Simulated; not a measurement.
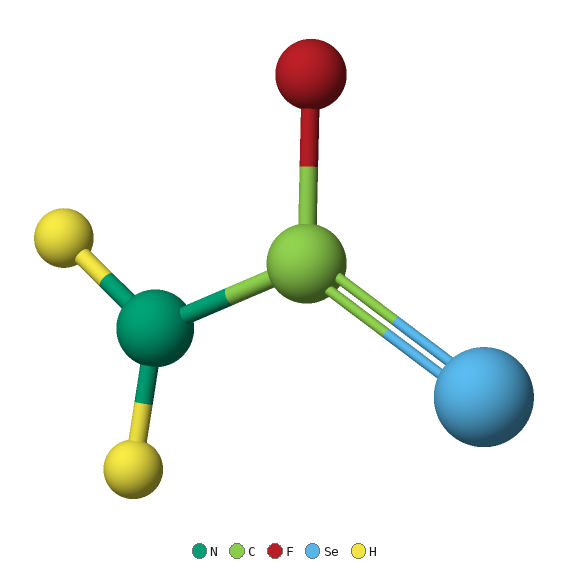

(Drawn from a calculation with the program.)

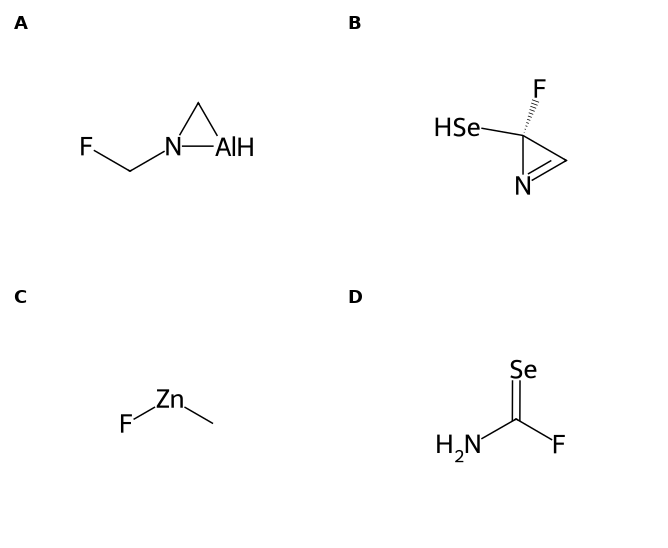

The first picture shows one of the molecules drawn in the second. Which?

Answer. D, `NC(F)=[Se]`.

Timing: 4 timed runs behind this (inputs of 6 to 10 atoms) took 5.5 to 24 s of wall time each, on 2 to 4 threads of various Arm Neoverse and Intel Xeon processors. The hosts were shared, and the program was a development build.
